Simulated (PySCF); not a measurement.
# MoCl6: NMR shieldings

Aim: compute the NMR shieldings of MoCl6 (`[Cl][Mo]([Cl])([Cl])([Cl])([Cl])[Cl]`).

Programs: PySCF 2.14.0, with routines of our own; each step states its level. All values are computed. Atoms count from 0.

### Step 1. The system as given

7 atoms, charge 0, multiplicity 1; geometry from: GFN2-xTB.

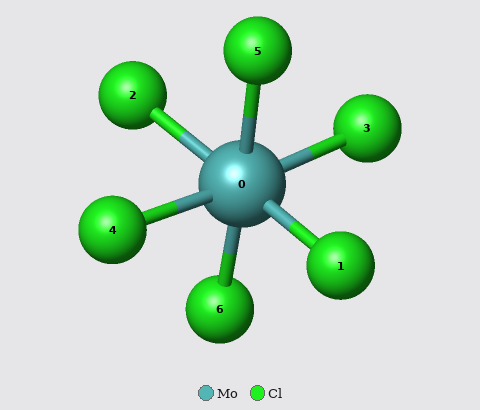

The starting geometry (molybdenum teal, chlorine green); sticks join atoms by distance alone.

### Step 2. Optimising the geometry at PBE0-D3(BJ)/def2-SVP

What the job is given:

```
{"job": {"xc": "PBE0", "basis": "def2-SVP", "d3": "d3bj", "grid": 1, "maxiter": 30, "shake": 0.03, "kind": "geom"}, "charge": 0, "multiplicity": 1}
Mo     0.060430    -0.076210     0.015200
Cl    -0.036060    -0.019550     2.292640
Cl    -0.021970     0.017000    -2.321010
Cl     2.396660     0.013750     0.011260
Cl    -2.304270    -0.046390    -0.065430
Cl    -0.038900     2.311830     0.008330
Cl     0.035960    -2.302440    -0.009540
```

Run with:

```bash
OMP_NUM_THREADS=1 python heavy_run.py task.json out
```

One launch serves the whole session: the jobs run in the order shown.

Standard output:

```text
step   0  E = -2827.80126576  max force = 0.035648
step   1  E = -2827.80546016  max force = 0.011182
step   2  E = -2827.80504367  max force = 0.009078
step   3  E = -2827.80751949  max force = 0.005601
step   4  E = -2827.80760723  max force = 0.002559
step   5  E = -2827.80746295  max force = 0.003459
step   6  E = -2827.80785707  max force = 0.000663
step   7  E = -2827.80786194  max force = 0.000315
optimisation converged
```

Run time: 75 s. Hardware: 1 thread of Intel Xeon 6975P-C, shared host; peak memory 0.59 GiB.

Step by step: (the energy doesn't fall at every step)

```tsv
step	energy from step 0 (eV)	largest force component (eV/Å)
0	0.0000	1.8331
1	-0.1141	0.5750
2	-0.1028	0.4668
3	-0.1702	0.2880
4	-0.1726	0.1316
5	-0.1686	0.1779
6	-0.1794	0.0341
7	-0.1795	0.0162
```

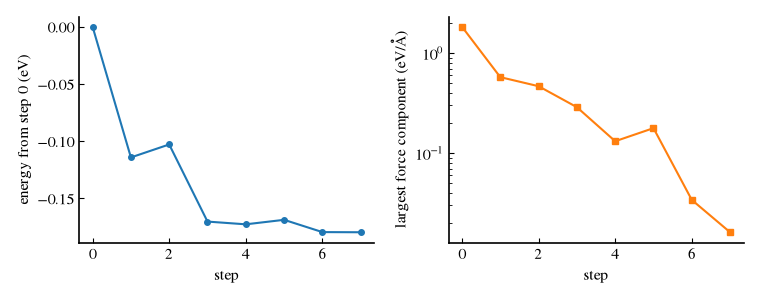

Energy and largest force along the relaxation.

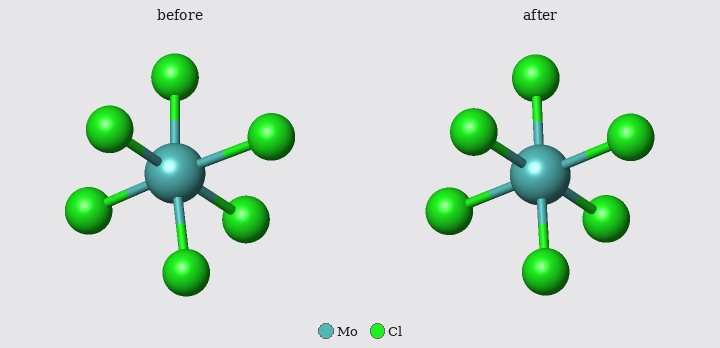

The geometry before (left) and after (right).

Distances of close pairs at the start and the end, largest changes first:

```tsv
bond	before (Å)	after (Å)	change (Å)
Mo0–Cl5	2.390	2.291	-0.099
Mo0–Cl4	2.366	2.291	-0.075
Mo0–Cl6	2.227	2.290	+0.063
Mo0–Cl2	2.340	2.291	-0.049
Mo0–Cl3	2.338	2.290	-0.048
Mo0–Cl1	2.280	2.290	+0.010
```

The end geometry stands in the next job.

```tsv
at the end point	value
point group (found at 0.08 Å tolerance)	Oh
rotational constants (GHz, main isotopes)	0.689, 0.689, 0.688
dipole moment (D)	0.01
```

### Step 3. NMR shieldings: PBE/pcSseg-1 Mo:us-x2c-TZVPall-2c, spin–orbit

What the job is given:

```
{"job": {"kind": "hnmr", "xc": "PBE", "basis": {"default": "pcSseg-1", "Mo": "us-x2c-TZVPall-2c"}, "rel": "so"}, "charge": 0, "multiplicity": 1}
Mo     0.013911    -0.015079    -0.009639
Cl    -0.018375    -0.023000     2.280219
Cl     0.026701     0.004808    -2.300222
Cl     2.304053     0.013909     0.003635
Cl    -2.276592    -0.053769    -0.044418
Cl    -0.016345     2.275737     0.015983
Cl     0.058497    -2.304617    -0.014108
```

Method: PBE/pcSseg-1 Mo:us-x2c-TZVPall-2c GIAO NMR shielding, X2C with spin-orbit coupling, screened-nuclear two-electron part, Gaussian nuclei, gas phase.

Standard output:

```text
spin-free SCF
coarse grid: 46072 points
cycle   1  E = -6813.4535169650  dE =  2.182e+00  |g| = 2.898e+00  |ddm| = 5.835e+00
cycle   2  E = -6785.3261162098  dE =  2.813e+01  |g| = 1.397e+01  |ddm| = 1.809e+01
cycle   3  E = -6803.9261494734  dE = -1.860e+01  |g| = 7.915e+00  |ddm| = 1.162e+01
cycle   4  E = -6809.3493762910  dE = -5.423e+00  |g| = 5.621e+00  |ddm| = 3.187e+00
cycle   5  E = -6808.5690676948  dE =  7.803e-01  |g| = 5.328e+00  |ddm| = 3.348e+00
cycle   6  E = -6812.5911016201  dE = -4.022e+00  |g| = 3.645e+00  |ddm| = 3.656e+00
cycle   7  E = -6814.8389420061  dE = -2.248e+00  |g| = 2.200e+00  |ddm| = 3.087e+00
cycle   8  E = -6815.5001547881  dE = -6.612e-01  |g| = 1.257e+00  |ddm| = 2.208e+00
cycle   9  E = -6815.4318706588  dE =  6.828e-02  |g| = 1.355e+00  |ddm| = 1.683e+00
cycle  10  E = -6815.3553197253  dE =  7.655e-02  |g| = 1.444e+00  |ddm| = 1.718e+00
cycle  11  E = -6815.8008178626  dE = -4.455e-01  |g| = 5.176e-01  |ddm| = 1.360e+00
cycle  12  E = -6815.7953081077  dE =  5.510e-03  |g| = 4.861e-01  |ddm| = 7.040e-01
cycle  13  E = -6815.8558795529  dE = -6.057e-02  |g| = 1.420e-01  |ddm| = 5.429e-01
cycle  14  E = -6815.8554914607  dE =  3.881e-04  |g| = 1.430e-01  |ddm| = 2.261e-01
cycle  15  E = -6815.8606739147  dE = -5.182e-03  |g| = 5.172e-02  |ddm| = 1.413e-01
cycle  16  E = -6815.8611835310  dE = -5.096e-04  |g| = 1.398e-02  |ddm| = 4.149e-02
cycle  17  E = -6815.8611928120  dE = -9.281e-06  |g| = 1.259e-02  |ddm| = 3.164e-02
cycle  18  E = -6815.8612540722  dE = -6.126e-05  |g| = 2.514e-03  |ddm| = 1.948e-02
cycle  19  E = -6815.8612551510  dE = -1.079e-06  |g| = 1.630e-03  |ddm| = 4.492e-03
final grid: 84880 points
cycle  20  E = -6815.8606452511  dE =  1.814e-05  |g| = 7.605e-03  |ddm| = 1.210e-02
cycle  21  E = -6815.8602541519  dE =  3.911e-04  |g| = 3.714e-02  |ddm| = 5.064e-02
cycle  22  E = -6815.8606504914  dE = -3.963e-04  |g| = 7.550e-03  |ddm| = 3.722e-02
cycle  23  E = -6815.8606647775  dE = -1.429e-05  |g| = 3.836e-04  |ddm| = 6.999e-03
cycle  24  E = -6815.8606646029  dE =  1.747e-07  |g| = 7.630e-04  |ddm| = 1.253e-03
cycle  25  E = -6815.8606648174  dE = -2.146e-07  |g| = 7.751e-05  |ddm| = 1.010e-03
cycle  26  E = -6815.8606648191  dE = -1.697e-09  |g| = 1.699e-05  |ddm| = 8.982e-05
converged SCF energy = -6815.8606648191
two-component SCF
cycle   1  E = -6815.6399058764  dE = -6.816e+03  |FDS-SDF| = 2.154e+01
cycle   2  E = -6816.1252674170  dE = -4.854e-01  |FDS-SDF| = 2.617e-02
cycle   3  E = -6816.1252025752  dE =  6.484e-05  |FDS-SDF| = 2.020e-02
cycle   4  E = -6816.1244355700  dE =  7.670e-04  |FDS-SDF| = 6.532e-02
cycle   5  E = -6816.1252668595  dE = -8.313e-04  |FDS-SDF| = 4.004e-03
cycle   6  E = -6816.1252702931  dE = -3.434e-06  |FDS-SDF| = 4.670e-04
cycle   7  E = -6816.1252703424  dE = -4.933e-08  |FDS-SDF| = 2.798e-04
cycle   8  E = -6816.1252703676  dE = -2.513e-08  |FDS-SDF| = 6.048e-05
converged, E = -6816.1252703676

Field gradients (au) and densities at the nuclei (bohr^-3)
atom        Vxx        Vyy        Vzz        centre      nuclear mean
  0 Mo    -0.0020    -0.0031     0.0051      82037.349      81828.790
  1 Cl    -0.4675    -0.5471     1.0147       2817.189       2817.137
  2 Cl    -0.4681    -0.5474     1.0155       2817.189       2817.137
  3 Cl    -0.4756    -0.5381     1.0136       2817.189       2817.137
  4 Cl    -0.4775    -0.5420     1.0195       2817.188       2817.137
  5 Cl    -0.4876    -0.5301     1.0177       2817.189       2817.137
  6 Cl    -0.4869    -0.5273     1.0142       2817.189       2817.137
without picture change
  0 Mo                           0.0052                    146401.485

Core orbital energies (eV)
atom   shell        mean    spread
  0 Mo 1s       -19798.210   0.000
  0 Mo 2s        -2801.945   0.000
  0 Mo 3s         -481.912   0.000
  0 Mo 4s          -69.808   0.000
  0 Mo 2p1/2     -2577.697   0.000
  0 Mo 2p3/2     -2471.923   0.000
  0 Mo 3p1/2      -396.741   0.000
  0 Mo 3p3/2      -379.251   0.000
  0 Mo 4p1/2       -45.584   0.000
  0 Mo 4p3/2       -43.076   0.001
  0 Mo 3d3/2      -228.766   0.000
  0 Mo 3d5/2      -225.538   0.011
  1 Cl 1s        -2749.785   0.000
  1 Cl 2s         -252.365   0.000
  1 Cl 3s          -21.318   0.000
  1 Cl 2p1/2      -192.529   0.000
  1 Cl 2p3/2      -190.889   0.067
  2 Cl 1s        -2749.783   0.000
  2 Cl 2s         -252.362   0.000
  2 Cl 3s          -21.314   0.000
  2 Cl 2p1/2      -192.526   0.000
  2 Cl 2p3/2      -190.887   0.067
  3 Cl 1s        -2749.787   0.000
  3 Cl 2s         -252.366   0.000
  3 Cl 3s          -21.318   0.000
  3 Cl 2p1/2      -192.530   0.000
  3 Cl 2p3/2      -190.891   0.067
  4 Cl 1s        -2749.780   0.000
  4 Cl 2s         -252.359   0.000
  4 Cl 3s          -21.310   0.000
  4 Cl 2p1/2      -192.523   0.000
  4 Cl 2p3/2      -190.883   0.067
  5 Cl 1s        -2749.780   0.000
  5 Cl 2s         -252.359   0.000
  5 Cl 3s          -21.310   0.000
  5 Cl 2p1/2      -192.523   0.000
  5 Cl 2p3/2      -190.883   0.067
  6 Cl 1s        -2749.788   0.000
  6 Cl 2s         -252.367   0.000
  6 Cl 3s          -21.320   0.000
  6 Cl 2p1/2      -192.531   0.000
  6 Cl 2p3/2      -190.891   0.067

Shielding tensors (ppm)
atom      isotropic    diamagn.    paramagn.     s11        s22        s33       span
  0 Mo    -1871.55     3772.50    -5644.05   -1872.52   -1871.41   -1870.71       1.81
  1 Cl     -169.44     1120.45    -1289.89    -363.98     -97.64     -46.71     317.27
  2 Cl     -169.94     1120.43    -1290.36    -364.63     -97.87     -47.31     317.33
  3 Cl     -169.13     1120.42    -1289.55    -361.87     -92.89     -52.63     309.24
  4 Cl     -170.14     1120.45    -1290.59    -366.58     -92.25     -51.58     315.00
  5 Cl     -170.13     1120.46    -1290.59    -365.42     -85.81     -59.17     306.25
  6 Cl     -168.86     1120.42    -1289.29    -362.45     -85.05     -59.09     303.36
```

It took 1.9 min on 1 thread of Intel Xeon 6975P-C, shared host; peak memory 1.4 GiB.

Key values:

```tsv
quantity	value
energy from spin-orbit coupling	-0.2646 Eh
```

### Step 4. NMR shieldings: PBE/pcSseg-1 Mo:us-x2c-TZVPall-2c, spin-free

Settings changed since step 3:

```diff
@@ -1,2 +1,2 @@
-{"job": {"kind": "hnmr", "xc": "PBE", "basis": {"default": "pcSseg-1", "Mo": "us-x2c-TZVPall-2c"}, "rel": "so"}, "charge": 0, "multiplicity": 1}
+{"job": {"kind": "hnmr", "xc": "PBE", "basis": {"default": "pcSseg-1", "Mo": "us-x2c-TZVPall-2c"}, "rel": "sf"}, "charge": 0, "multiplicity": 1}
 Mo     0.013911    -0.015079    -0.009639
```

Level: PBE/pcSseg-1 Mo:us-x2c-TZVPall-2c GIAO NMR shielding, spin-free X2C, Gaussian nuclei, gas phase.

Standard output:

```text
spin-free SCF
coarse grid: 46072 points
cycle   1  E = -6813.4535169650  dE =  2.182e+00  |g| = 2.898e+00  |ddm| = 5.835e+00
cycle   2  E = -6785.3261162098  dE =  2.813e+01  |g| = 1.397e+01  |ddm| = 1.809e+01
cycle   3  E = -6803.9261494734  dE = -1.860e+01  |g| = 7.915e+00  |ddm| = 1.162e+01
cycle   4  E = -6809.3493762910  dE = -5.423e+00  |g| = 5.621e+00  |ddm| = 3.187e+00
cycle   5  E = -6808.5690676948  dE =  7.803e-01  |g| = 5.328e+00  |ddm| = 3.348e+00
cycle   6  E = -6812.5911016201  dE = -4.022e+00  |g| = 3.645e+00  |ddm| = 3.656e+00
cycle   7  E = -6814.8389420061  dE = -2.248e+00  |g| = 2.200e+00  |ddm| = 3.087e+00
cycle   8  E = -6815.5001547881  dE = -6.612e-01  |g| = 1.257e+00  |ddm| = 2.208e+00
cycle   9  E = -6815.4318706588  dE =  6.828e-02  |g| = 1.355e+00  |ddm| = 1.683e+00
cycle  10  E = -6815.3553197253  dE =  7.655e-02  |g| = 1.444e+00  |ddm| = 1.718e+00
cycle  11  E = -6815.8008178626  dE = -4.455e-01  |g| = 5.176e-01  |ddm| = 1.360e+00
cycle  12  E = -6815.7953081077  dE =  5.510e-03  |g| = 4.861e-01  |ddm| = 7.040e-01
cycle  13  E = -6815.8558795529  dE = -6.057e-02  |g| = 1.420e-01  |ddm| = 5.429e-01
cycle  14  E = -6815.8554914607  dE =  3.881e-04  |g| = 1.430e-01  |ddm| = 2.261e-01
cycle  15  E = -6815.8606739147  dE = -5.182e-03  |g| = 5.172e-02  |ddm| = 1.413e-01
cycle  16  E = -6815.8611835310  dE = -5.096e-04  |g| = 1.398e-02  |ddm| = 4.149e-02
cycle  17  E = -6815.8611928120  dE = -9.281e-06  |g| = 1.259e-02  |ddm| = 3.164e-02
cycle  18  E = -6815.8612540722  dE = -6.126e-05  |g| = 2.514e-03  |ddm| = 1.948e-02
cycle  19  E = -6815.8612551510  dE = -1.079e-06  |g| = 1.630e-03  |ddm| = 4.492e-03
final grid: 84880 points
cycle  20  E = -6815.8606452511  dE =  1.814e-05  |g| = 7.605e-03  |ddm| = 1.210e-02
cycle  21  E = -6815.8602541519  dE =  3.911e-04  |g| = 3.714e-02  |ddm| = 5.064e-02
cycle  22  E = -6815.8606504914  dE = -3.963e-04  |g| = 7.550e-03  |ddm| = 3.722e-02
cycle  23  E = -6815.8606647775  dE = -1.429e-05  |g| = 3.836e-04  |ddm| = 6.999e-03
cycle  24  E = -6815.8606646029  dE =  1.747e-07  |g| = 7.630e-04  |ddm| = 1.253e-03
cycle  25  E = -6815.8606648174  dE = -2.146e-07  |g| = 7.751e-05  |ddm| = 1.010e-03
cycle  26  E = -6815.8606648191  dE = -1.697e-09  |g| = 1.699e-05  |ddm| = 8.982e-05
converged SCF energy = -6815.8606648191
check of the scalar solution
cycle   1  E = -6815.8606648191  dE = -6.816e+03  |FDS-SDF| = 2.694e+00
cycle   2  E = -6815.8611804545  dE = -5.156e-04  |FDS-SDF| = 2.037e-03
cycle   3  E = -6815.8611803946  dE =  5.995e-08  |FDS-SDF| = 5.333e-04
cycle   4  E = -6815.8611789599  dE =  1.435e-06  |FDS-SDF| = 2.707e-03
cycle   5  E = -6815.8611804405  dE = -1.481e-06  |FDS-SDF| = 2.051e-04
cycle   6  E = -6815.8611804564  dE = -1.592e-08  |FDS-SDF| = 2.484e-05
converged, E = -6815.8611804564

Field gradients (au) and densities at the nuclei (bohr^-3)
atom        Vxx        Vyy        Vzz        centre      nuclear mean
  0 Mo    -0.0020    -0.0031     0.0051      82013.629      81805.071
  1 Cl    -0.4673    -0.5470     1.0143       2817.205       2817.153
  2 Cl    -0.4680    -0.5472     1.0152       2817.205       2817.153
  3 Cl    -0.4754    -0.5379     1.0133       2817.205       2817.153
  4 Cl    -0.4774    -0.5418     1.0192       2817.204       2817.153
  5 Cl    -0.4874    -0.5299     1.0173       2817.205       2817.153
  6 Cl    -0.4867    -0.5271     1.0138       2817.205       2817.153
without picture change
  0 Mo                           0.0052                    146404.180

Core orbital energies (eV)
atom   shell        mean    spread
  0 Mo 1s       -19798.807   0.000
  0 Mo 2s        -2802.058   0.000
  0 Mo 3s         -481.939   0.000
  0 Mo 4s          -69.817   0.000
  0 Mo 2p        -2506.326   0.000
  0 Mo 3p         -384.946   0.000
  0 Mo 4p          -43.894   0.001
  0 Mo 3d         -226.843   0.018
  1 Cl 1s        -2749.785   0.000
  1 Cl 2s         -252.365   0.000
  1 Cl 3s          -21.318   0.000
  1 Cl 2p         -191.435   0.103
  2 Cl 1s        -2749.782   0.000
  2 Cl 2s         -252.362   0.000
  2 Cl 3s          -21.314   0.000
  2 Cl 2p         -191.432   0.103
  3 Cl 1s        -2749.786   0.000
  3 Cl 2s         -252.366   0.000
  3 Cl 3s          -21.318   0.000
  3 Cl 2p         -191.436   0.103
  4 Cl 1s        -2749.779   0.000
  4 Cl 2s         -252.358   0.000
  4 Cl 3s          -21.310   0.000
  4 Cl 2p         -191.429   0.103
  5 Cl 1s        -2749.779   0.000
  5 Cl 2s         -252.359   0.000
  5 Cl 3s          -21.310   0.000
  5 Cl 2p         -191.429   0.102
  6 Cl 1s        -2749.787   0.000
  6 Cl 2s         -252.366   0.000
  6 Cl 3s          -21.320   0.000
  6 Cl 2p         -191.437   0.102

Shielding tensors (ppm)
atom      isotropic    diamagn.    paramagn.     s11        s22        s33       span
  0 Mo    -2287.31     4020.78    -6308.09   -2288.37   -2286.92   -2286.63       1.73
  1 Cl     -182.04     1138.10    -1320.14    -357.49    -121.37     -67.27     290.22
  2 Cl     -182.59     1138.07    -1320.67    -358.26    -121.59     -67.93     290.33
  3 Cl     -181.71     1138.07    -1319.78    -355.43    -116.24     -73.46     281.97
  4 Cl     -182.84     1138.10    -1320.94    -360.30    -115.68     -72.53     287.77
  5 Cl     -182.78     1138.10    -1320.88    -359.03    -108.79     -80.52     278.50
  6 Cl     -181.50     1138.07    -1319.57    -356.08    -108.00     -80.43     275.65
```

It took 31 s on 1 thread of Intel Xeon 6975P-C, shared host; peak memory 1.1 GiB.

### Step 5. Shieldings side by side

```tsv
run	Mo0	Cl4	Cl2	Cl5	Cl6	Cl1	Cl3	time
step 3, PBE/pcSseg-1 Mo:us-x2c-TZVPall-2c, spin–orbit	-1871.5	-170.1	-169.9	-170.1	-168.9	-169.4	-169.1	1.9 min
step 4, PBE/pcSseg-1 Mo:us-x2c-TZVPall-2c, spin-free	-2287.3	-182.8	-182.6	-182.8	-181.5	-182.0	-181.7	31 s
```

### Step 6. Outcome

```
                                                                               quantity                                                                                    value
                                                                            point group                                                                                       Oh
                                                   rotational constants (main isotopes)                                                                     0.69, 0.69, 0.69 GHz
energy from spin-orbit coupling (step 3, PBE/pcSseg-1 Mo:us-x2c-TZVPall-2c, spin–orbit)                                                                               -0.2646 Eh
                     shieldings (step 3, PBE/pcSseg-1 Mo:us-x2c-TZVPall-2c, spin–orbit)  Mo0 -1871.5, Cl1 -169.4, Cl2 -169.9, Cl3 -169.1, Cl4 -170.1, Cl5 -170.1, Cl6 -168.9 ppm
                      shieldings (step 4, PBE/pcSseg-1 Mo:us-x2c-TZVPall-2c, spin-free)  Mo0 -2287.3, Cl1 -182.0, Cl2 -182.6, Cl3 -181.7, Cl4 -182.8, Cl5 -182.8, Cl6 -181.5 ppm
```

What this shows: The start was shaken at random, so part of the energy gained undoes that. The optimisation took 7 steps and gained 0.179 eV; among the close pairs (by a distance rule), Mo0–Cl5 changed most, from 2.390 to 2.291 Å. A contracted two-component basis is stiff near heavy nuclei, so the absolute shieldings of the heavy atoms from it are rough. Mo0 moves most between the runs, by 416 ppm; the labels say what changes from run to run.
